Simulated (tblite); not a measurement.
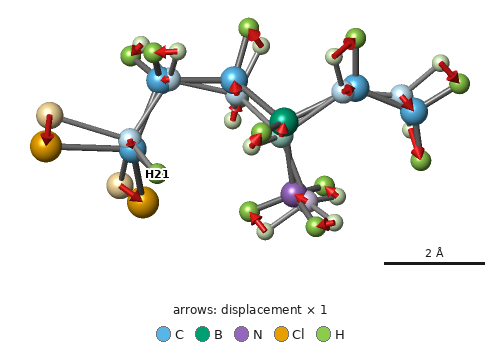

This is a relaxation of C$_{5}$H$_{12}$BCl$_{2}$N. The starting structure is drawn faded, the final one solid; red arrows show the displacements, at their true length. The two geometries are superimposed by the best rigid fit.

Style: ball-and-stick. Shown at a tilt.

All numbers below come from GFN2-xTB geometry optimisation, gas phase (tblite). 

**What did the optimiser do to the structure, and how much energy did it gain?**

Over 118 geometry steps the energy falls by 0.709 eV. The atom that moves furthest after the best rigid fit is an H atom (0.81 Å). By element the largest moves are H 0.81 Å, Cl 0.69 Å, C 0.41 Å, B 0.33 Å, N 0.30 Å. Near-neighbour distances that change, for instance: B–N 1.531 → 1.633 Å, B–C 1.583 → 1.643 Å, H–N 1.050 → 1.014 Å, C–H 1.121 → 1.092 Å. Among the angles between lasting bonds that change: N–B–C 114.7° → 105.4°, H–C–H 121.3° → 113.8°, C–C–B 121.9° → 129.0°. Groups turn about B–C by about 30°, B–C by about 25°. Cost: 2 s on 1 thread of Arm Neoverse N1, on a shared host.
